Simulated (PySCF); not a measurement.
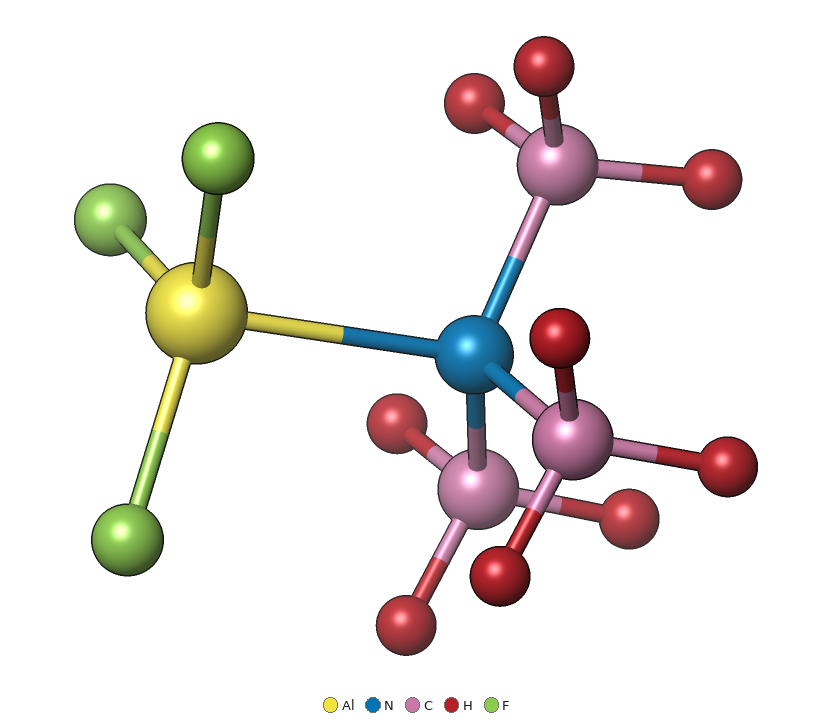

The picture shows a molecular structure as a ball-and-stick model. Every bond is drawn as one stick, whatever its order.

Computed geometry: PBE0-D3(BJ)/def2-SVP optimisation. No frequency run is at hand to confirm it as a minimum.

**What is the molecular formula?**

C₃H₉AlF₃N, 17 atoms: 3 carbon, 9 hydrogen, 1 aluminium, 3 fluorine and 1 nitrogen.

**How many bonds of each kind are drawn?**

9 C–H, 3 Al–F, 3 C–N, 1 Al–N. Sticks follow a distance rule.

The parts below concern this one geometry. Atoms keep their numbers from picture to picture.

**Shape**

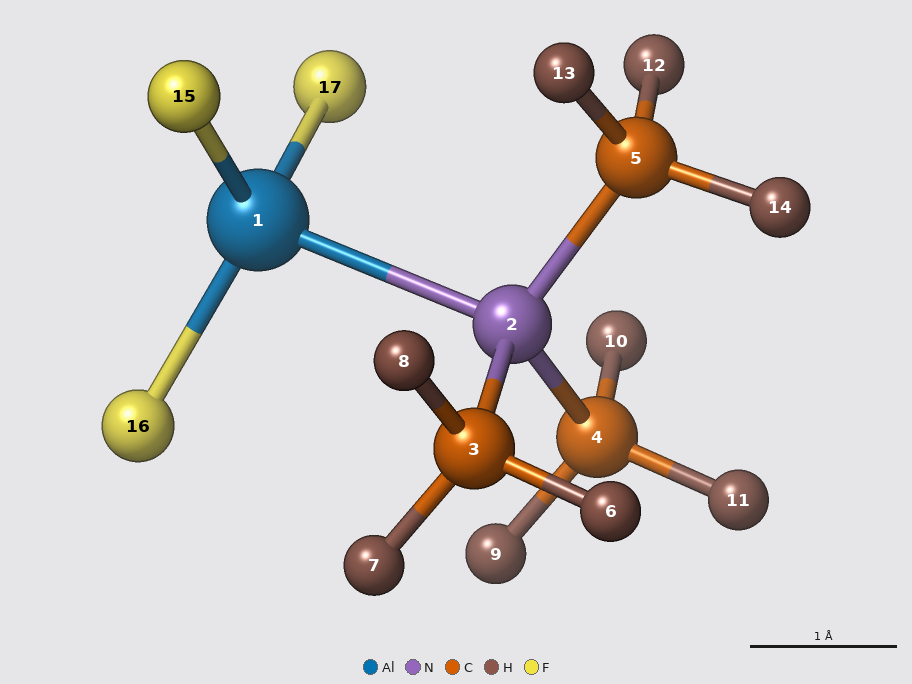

No frequency run is at hand to confirm it as a minimum.

Estimate the angles N2–Al1–F15, N2–Al1–F16, N2–Al1–F17, F15–Al1–F16, F15–Al1–F17, F16–Al1–F17, Al1–N2–C3, C3–N2–C4, N2–C3–H8, N2–C4–H9, N2–C3–H7, N2–C3–H6.

```csv
angle,degrees
N2–Al1–F15,101.3
N2–Al1–F16,101.1
N2–Al1–F17,100.7
F15–Al1–F16,116.4
F15–Al1–F17,116.2
F16–Al1–F17,116.6
Al1–N2–C3,107.7
C3–N2–C4,111.2
N2–C3–H8,108.9
N2–C4–H9,108.8
N2–C3–H7,108.8
N2–C3–H6,110.8
```

**Excitation**

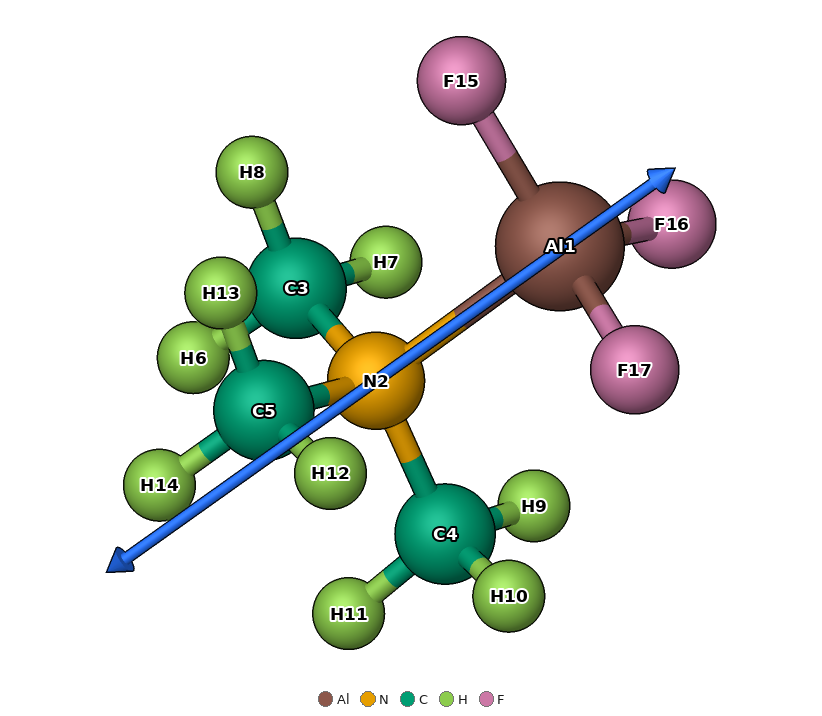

The double arrow shows the direction of the transition dipole to excited singlet state 12 (its length means nothing). No frequency run is at hand to confirm it as a minimum. Level of theory: TDDFT B3LYP/def2-SVPD, vertical, gas phase, core orbitals frozen in the response (PySCF 2.14.0).

**How is the transition polarised?**

Nearly parallel to the Al1–N2 bond.

**Give its energy, strength and character.**

9.84 eV (126 nm), oscillator strength 0.11, mainly HOMO−6 → LUMO (weight 0.93); transition dipole 1.72 D.

**Charges**

The questions are on Mulliken charges. No frequency run is at hand to confirm it as a minimum. Properties computed with PBE0/pcSseg-1 (pcSseg-2 on Al), gas phase (PySCF 2.14.0).

**Which atom carries the highest charge (most positive or least negative)?**

Al1 (1.27 e).

**And the lowest?**

N2 (−0.78 e).

List the Mulliken charges.

```json
{"atom": "Al1", "value (e)": "1.27"}
{"atom": "N2", "value (e)": "−0.78"}
{"atom": "C3", "value (e)": "−0.12"}
{"atom": "C4", "value (e)": "−0.12"}
{"atom": "C5", "value (e)": "−0.12"}
{"atom": "H6", "value (e)": "0.12"}
{"atom": "H7", "value (e)": "0.16"}
{"atom": "H8", "value (e)": "0.16"}
{"atom": "H9", "value (e)": "0.16"}
{"atom": "H10", "value (e)": "0.16"}
{"atom": "H11", "value (e)": "0.12"}
{"atom": "H12", "value (e)": "0.16"}
{"atom": "H13", "value (e)": "0.16"}
{"atom": "H14", "value (e)": "0.12"}
{"atom": "F15", "value (e)": "−0.49"}
{"atom": "F16", "value (e)": "−0.49"}
{"atom": "F17", "value (e)": "−0.49"}
```

**Quadrupole coupling**

No frequency run is at hand to confirm it as a minimum. Electric field gradients from the ground-state density, PBE0/pcSseg-1 (pcSseg-2 on Al) (PySCF 2.14.0), non-relativistic apart from any core potentials.

Give the largest field-gradient component, the quadrupole coupling constant and the asymmetry for 27Al at Al1 (Q = 146.6 mb), 14N at N2 (Q = 20.44 mb), 2H at H6 (Q = 2.86 mb), 2H at H7 (Q = 2.86 mb).

| atom | V_zz (a.u.) | e²qQ/h (MHz) | η |
| --- | --- | --- | --- |
| Al1 | 0.412 | 14.18 | 0.01 |
| N2 | −0.825 | −3.96 | 0.00 |
| H6 | 0.281 | 0.189 | 0.08 |
| H7 | 0.282 | 0.190 | 0.07 |

Mulliken values depend strongly on the basis set and can even reverse the polarity of a bond.

Wall times with 17 atoms in the input: PBE0/pcSseg-1 Al:pcSseg-2 NMR shielding, 70 s; TDDFT B3LYP/def2-SVPD, 2.1 min; PBE0-D3(BJ)/def2-SVP geometry optimisation, 4.8 min. They ran on one thread of Intel Xeon at 2.7 GHz. This isn't a like-for-like benchmark. The hosts were shared, so the times are rough.
